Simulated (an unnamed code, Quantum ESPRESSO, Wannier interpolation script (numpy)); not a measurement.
# free-standing square Ru monolayer, spacing 3.069 A: intrinsic Hall effects, part 2 of 3

Wanted: a Wannier model of free-standing square Ru monolayer, spacing 3.069 A with spin–orbit coupling, checked against the run, and its Hall response.

unnamed code; PBE, plane waves, spinors with spin–orbit coupling; Wannier interpolation.

So far. Step 2 (Self-consistent run): The run ends ferromagnetic, in the typed pattern.

### Step 4. Sums over the zone

Level of this step: Wannier interpolation of PBE plane-wave DFT on spinors with spin-orbit coupling, norm-conserving fully relativistic potentials; rigid bands, intrinsic parts; majority spin along the axis (Wannier interpolation script (numpy)).

The Berry curvature peaks sharply where spin–orbit coupling splits states near the Fermi energy, so the sum is repeated on finer meshes, and a temperature smooths the occupation step.

A script picks the subspace from the projections, lowers the spread by a short descent, and takes spin and orbital operators from the orthonormalised projections. Pairs of states closer than 0.02 eV are damped in the spin and orbital sums (the key broadening serves the optics alone). Meshes are rounded to multiples of the Wannier mesh, and the results are averaged over the point group, which imposes its zeros and equalities. The tops of the windows are set anew from the energies on the Wannier mesh. The cell holds 14.0 Å along the normal, vacuum included. Logs give S/cm of that cell; tables and results give the sheet's conductance, and components with a current or field along the normal have no meaning. The axis is that of the majority spin, which the programs print as a positive magnetization.

The input, berry.in:

```
seed = w
model = projections
fermi_energy = -1.52351
temperature = 200
threads = 2
electrons = 8
moments = 0.000 0.000 2.065
meshes = 55 55 1  115 115 1  170 170 1
reduce_mesh = true
outer_window = -5.23 36.25
frozen_window = -5.23 1.48
subspace_iterations = 15
spread_steps = 150
start = atomic
broadening = 0.1
plane = -0.5 -0.5 -0.0  1 0 0  0 1 0
plane_points = 61
node_window = 0.2
node_mesh = 14
tight_binding_limit = true
bands_file = bands.tsv
path = 0 0 0  0 0.5 0  0.5 0.5 0  0 0 0
check_window = 1.5
```

Launch:

```sh
$ python berry.py berry.in
```

What it wrote:

```text
Wannier interpolation of Berry-phase quantities

 bands 164, functions 18, k-points 25 (5 5 1), neighbours 6
 states in the outer window: 121 to 155; frozen: 10 to 14
 subspace: Omega_I = 17.8376 A^2 after 15 iterations; least singular value of the projections 1.07e-01; spread descent 150 steps; share on the trial orbitals 0.9479
 total spread 23.0539 A^2
   n      centre (A)                     spread (A^2)
   1    0.0790    0.0103    7.9563     1.6780
   2   -0.0066   -0.0002    7.9954     1.8640
   3   -0.0580   -0.0049    5.9967     1.7155
   4   -0.0045    0.0193    5.9966     1.8082
   5   -0.6275    0.1135    7.1869     1.3498
   6   -0.5391   -0.5207    7.0038     1.2778
[...]
sums are averaged over 16 operations of the point group (8 with time reversal)
 Fermi level of the model for 8 electrons at 200 K: -1.5390 eV (-15 meV from the typed one)

 bands on the path within 1.5 eV of the Fermi level: miss against the run's own, r.m.s. 14.2 meV, largest 153 meV (621 levels)
 model ready after 4 s

 anomalous Hall conductivity at the Fermi level (S/cm)
   mesh            T = 0: yz          zx          xy    |  T: yz          zx          xy       seconds   points summed
   55   55    1          0.0         0.0       -52.6  |         0.0         0.0       -49.3       0.6      3025
  115  115    1          0.0         0.0       -55.6  |         0.0         0.0       -54.7       0.4      1950
  170  170    1          0.0         0.0       -54.7  |         0.0         0.0       -51.9       0.9      4275
 mesh 55 55 1: spin Hall z:xy x:yz y:zx       1.0       2.9       9.2; orbital     378.9    -133.0     -42.6; Nernst   0.000   0.000  -0.417
 mesh 115 115 1: spin Hall z:xy x:yz y:zx       1.4       2.7       9.2; orbital     378.0    -133.6     -42.3; Nernst   0.000   0.000  -0.341
 mesh 170 170 1: spin Hall z:xy x:yz y:zx       0.8       2.7       9.3; orbital     378.4    -133.5     -42.5; Nernst   0.000   0.000  -0.379
 without the off-diagonal position elements, mesh 115 115 1, at T:         0.0         0.0       -48.5
 largest part removed by the averaging on the shifted mesh 55 55 1 (noise of model and mesh): ahc 0, shc 7, ohc 47

 at the Fermi level, T = 200 K: states below 8.000, density of states 1.694 /eV a cell
 anomalous Nernst conductivity yz zx xy (A/(m K)):     0.000     0.000    -0.379
 plasma energies xx yy zz (eV):    3.723    3.723    0.000
 spin moment of the model (muB):    0.000    0.000    2.718
 orbital moment about the atoms (muB):   0.0000   0.0000   0.2697
 spin Hall conductivity ((hbar/e) S/cm); rows current, columns field
   x         0.0        0.0        0.0
             0.0        0.0        2.7
             0.0       -9.3        0.0
   y         0.0        0.0       -2.7
             0.0        0.0        0.0
             9.3        0.0        0.0
   z         0.0        0.8        0.0
            -0.8        0.0        0.0
             0.0        0.0        0.0
 orbital (atom-centred) Hall conductivity ((hbar/e) S/cm); rows current, columns field
   x         0.0        0.0        0.0
             0.0        0.0     -133.5
             0.0       42.5        0.0
   y         0.0        0.0      133.5
             0.0        0.0        0.0
           -42.5        0.0        0.0
   z         0.0      378.4        0.0
          -378.4        0.0        0.0
             0.0        0.0        0.0
[...]
curvature map on 61 x 61 points: largest |Omega| x y z (A^2)        1.3        1.3        6.1

 touching points of neighbouring bands within 0.2 eV: 2 found (0 s; the search isn't exhaustive)
    k (fractional)              lower band  E-EF (eV)  Chern number
  -0.3388  -0.1289   0.0000        8      -0.103 line or unresolved
  -0.0907  -0.3702   0.0000        8       0.186 line or unresolved

 done after 6 s
```

It took 6.8 s on 2 threads of Intel Xeon 6975P-C (Granite Rapids), shared host; peak memory 0.35 GiB.

The model follows the run's bands within 1.5 eV of the Fermi energy to 14 meV r.m.s. and 153 meV at worst, inside the 50 and 400 meV that were set as limits.

Wannier model against the run's bands. The electronic bands at the labelled points (eV, zero at the Fermi level of the self-consistent run; # counts the bands kept):

| point | #5 | #6 | #7 | #8 | #9 | #10 | #11 | #12 |
| --- | --- | --- | --- | --- | --- | --- | --- | --- |
| Γ | -1.69 | -1.17 | -0.98 | -0.41 | 0.02 | 0.73 | 0.88 | 1.34 |
| X | -1.26 | -0.94 | -0.87 | 0.59 | 0.71 | 0.95 | 1.92 | 1.99 |
| M | -1.47 | -0.50 | -0.40 | 0.64 | 1.01 | 2.03 | 5.79 | 6.11 |
| Γ | -1.69 | -1.17 | -0.98 | -0.41 | 0.02 | 0.73 | 0.88 | 1.34 |

The same for DFT:

```csv
point,#5,#6,#7,#8,#9,#10,#11,#12
Γ,-1.70,-1.17,-0.98,-0.41,0.02,0.72,0.88,1.34
X,-1.26,-0.94,-0.90,0.59,0.71,0.95,1.71,1.87
M,-1.50,-0.50,-0.40,0.62,1.01,2.00,5.00,5.31
Γ,-1.70,-1.17,-0.98,-0.41,0.02,0.72,0.88,1.34
```

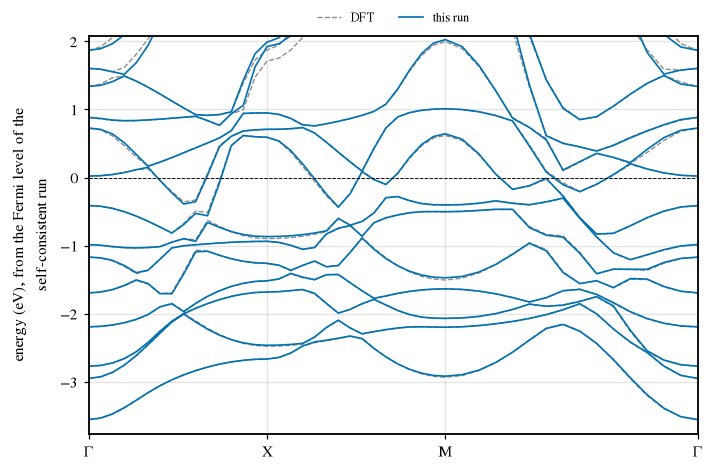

Electronic bands along the path; dashed: DFT.

On the meshes from coarse to fine the Hall conductance at 200 K reads -0.178, -0.198 and -0.188 e²/h. The last step changes it by about 5 %.

On the meshes from coarse to fine the spin Hall component z:xy at 200 K reads 0.004, 0.005 and 0.003 (hbar/e) e²/h. The value is small, and the last step changes it by about 0.002.

T = 200 K, mesh [170, 170, 1]. Anomalous Hall conductivity, xy against shift of the Fermi energy, zero at the neutral filling:

```
shift of the Fermi energy (eV)  anomalous Hall conductivity, xy (e²/h)
                          -1.4                                  -0.156
                          -1.2                                   -1.30
                          -1.0                                   -2.04
                          -0.8                                   -1.11
                          -0.6                                   -1.13
                          -0.4                                   -3.21
                          -0.2                                   -1.10
                           0.0                                  -0.188
                           0.2                                   0.173
                           0.4                                   0.482
                           0.6                                    1.80
                           0.8                                    1.34
                           1.0                                   0.259
                           1.2                                   0.154
                           1.4                                   0.106
```

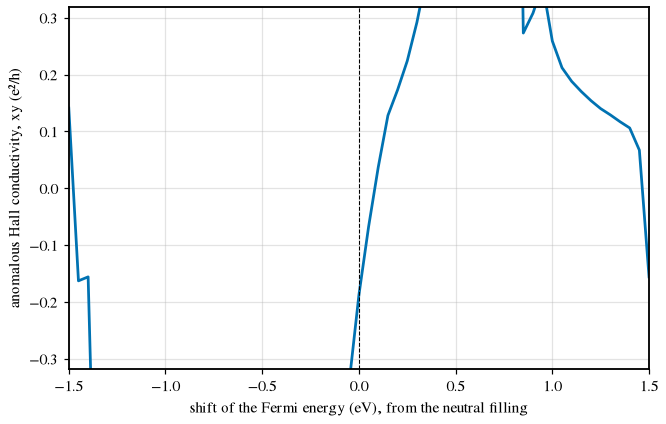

Anomalous Hall conductivity, xy, plotted against shift of the Fermi energy.

Bands and moments of 0 K. The anomalous Nernst conductivity, xy by T:

| T (K) | anomalous Nernst conductivity, xy (nA/K) |
| --- | --- |
| 50 | -0.112 |
| 100 | -0.272 |
| 150 | -0.403 |
| 200 | -0.531 |
| 300 | -0.827 |
| 400 | -1.15 |
| 500 | -1.48 |

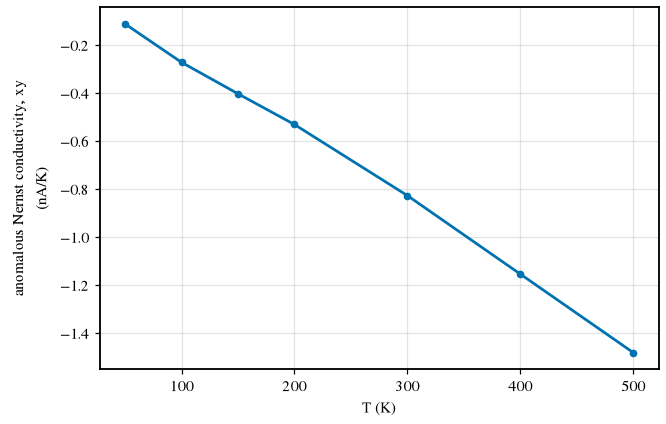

Anomalous Nernst conductivity, xy, plotted against T.

T = 200 K, mesh [170, 170, 1]. The spin Hall conductivity, z:xy by shift of the Fermi energy, zero at the neutral filling:

| shift of the Fermi energy (eV) | spin Hall conductivity, z:xy ((hbar/e) e²/h) |
| --- | --- |
| -1.4 | -0.257 |
| -1.2 | 0.275 |
| -1.0 | 0.749 |
| -0.8 | 0.096 |
| -0.6 | -0.888 |
| -0.4 | -1.10 |
| -0.2 | -0.275 |
| 0.0 | 0.00300 |
| 0.2 | 0.009 |
| 0.4 | 0.232 |
| 0.6 | 0.854 |
| 0.8 | 0.626 |
| 1.0 | 0.113 |
| 1.2 | 0.127 |
| 1.4 | 0.103 |

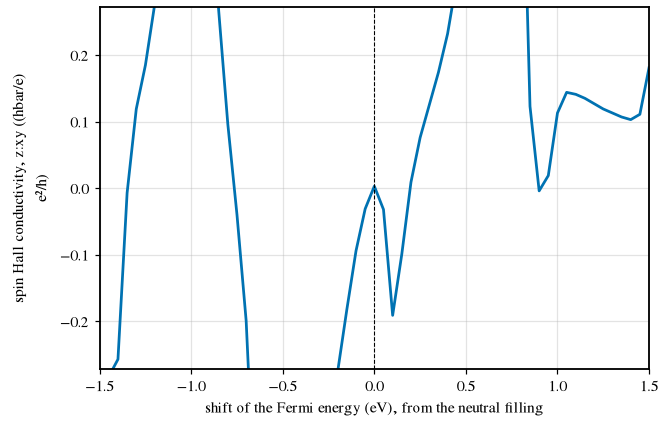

Spin Hall conductivity, z:xy, plotted against shift of the Fermi energy.

The orbital current is built from atom-centred L of all projected shells; its size, and at times its sign, hang on that choice and on the model.

T = 200 K, mesh [170, 170, 1]. Orbital Hall conductivity, z:xy against shift of the Fermi energy, zero at the neutral filling:

| shift of the Fermi energy (eV) | orbital Hall conductivity, z:xy ((hbar/e) e²/h) |
| --- | --- |
| -1.4 | 2.16 |
| -1.2 | 2.05 |
| -1.0 | 1.73 |
| -0.8 | 1.12 |
| -0.6 | 1.04 |
| -0.4 | 1.62 |
| -0.2 | 1.38 |
| 0.0 | 1.37 |
| 0.2 | 1.55 |
| 0.4 | 1.64 |
| 0.6 | 1.10 |
| 0.8 | 0.224 |
| 1.0 | -0.856 |
| 1.2 | -0.882 |
| 1.4 | -0.800 |

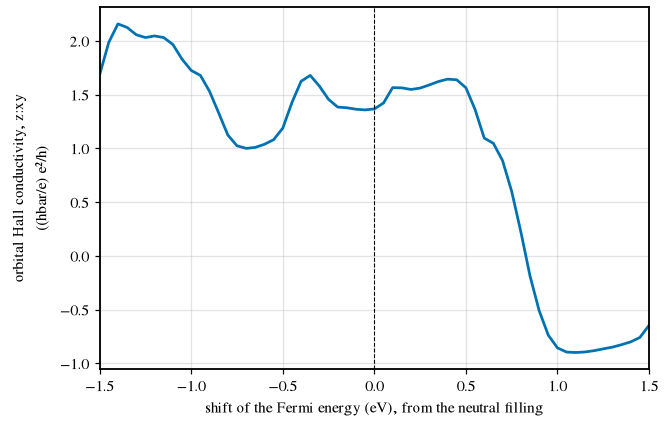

Orbital Hall conductivity, z:xy, plotted against shift of the Fermi energy.

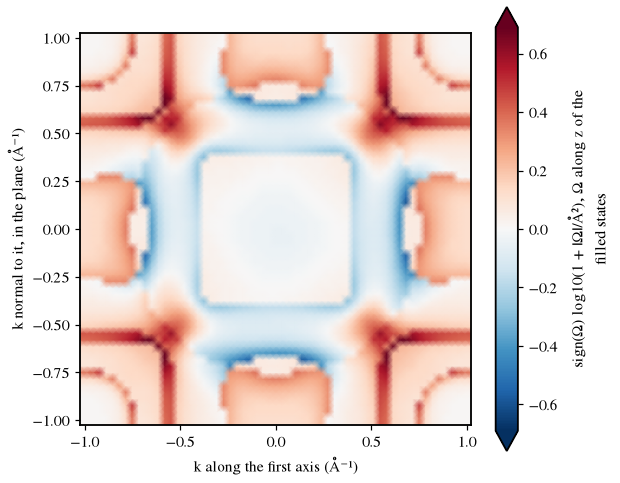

Sign(Ω) log10(1 + |Ω|/Å²), Ω along z of the filled states over k along [1.0, 0.0, 0.0] and k along [0.0, 1.0, 0.0].

### Step 5. The same on the program's own minimised functions

The Hall conductivity doesn't hang on the choice of functions if both span the same states, so a second set is a check.

The input, berry.in:

```
seed = w
model = tb_file
fermi_energy = -1.52351
temperature = 200
threads = 2
electrons = 8
moments = 0.000 0.000 2.065
meshes = 55 55 1  115 115 1
all_quantities = false
reduce_mesh = true
bands_file = bands.tsv
path = 0 0 0  0 0.5 0  0.5 0.5 0  0 0 0
check_window = 1.5
```

Launch:

```sh
$ python berry.py berry.in
```

What it wrote:

```text
Wannier interpolation of Berry-phase quantities

 model read from w_tb: 18 functions, 25 lattice vectors, mesh 5 5 1
 total spread 23.2099 A^2
   n      centre (A)                     spread (A^2)
   1    0.3506   -0.3509    6.5941     1.2602
   2    0.3930   -0.3920    6.3127     1.5929
   3    0.2930    0.4461    7.6230     1.5195
   4   -0.3929    0.3920    7.6875     1.5930
   5   -0.0159   -0.0552    7.0000     0.8524
   6   -0.0001    0.0000    7.0000     0.9060
[...]
sums are averaged over 16 operations of the point group (8 with time reversal)
 Fermi level of the model for 8 electrons at 200 K: -1.5379 eV (-14 meV from the typed one)

 bands on the path within 1.5 eV of the Fermi level: miss against the run's own, r.m.s. 11.7 meV, largest 96 meV (621 levels)
 model ready after 0 s

 anomalous Hall conductivity at the Fermi level (S/cm)
   mesh            T = 0: yz          zx          xy    |  T: yz          zx          xy       seconds   points summed
   55   55    1          0.0         0.0       -52.5  |         0.0         0.0       -52.8       0.3      3025
  115  115    1          0.0         0.0       -52.1  |         0.0         0.0       -54.1       0.2      1950
 largest part removed by the averaging on the shifted mesh 55 55 1 (noise of model and mesh): ahc 0

 at the Fermi level, T = 200 K: states below 7.996, density of states 1.670 /eV a cell
 anomalous Nernst conductivity yz zx xy (A/(m K)):     0.000     0.000    -0.295

[...]
done after 1 s
```

The job ended after 0.88 s (2 threads; peak memory 0.08 GiB; 1.3 s of CPU time).

Numbers from this step:

* miss along the path near the Fermi energy, r.m.s.: 0.01175 eV
* total spread: 23.21 Å²

On the same mesh the Hall value goes from -0.198 to -0.196 e²/h, a change of 1.0 %, so on this mesh it hardly hangs on this choice. The Nernst value goes from -0.48 to -0.41 nA/K.

(Part 2 of 3 ends here.)

[Logs and program files are shortened in this print: banners, set-up blocks, solver, clock and traceback lines can be left out without a mark of their own.]

[Logs are printed without paths, hosts, clocks, repeated set-up lines and the standing remarks that a program may print on its own settings, such as how far it seeks lower states.]

[Hosts, paths, dates, database ids (printed as entryN), source tags and the programs' standing remarks are cut or masked in the printed files.]

[Where a cell is said to come from a database of computed structures, the database is the Materials Project.]

[Lattice constants of own cells that a recipe calls measured were typed without a cited source.]

[This study's Quantum ESPRESSO runs used version 7.5.]
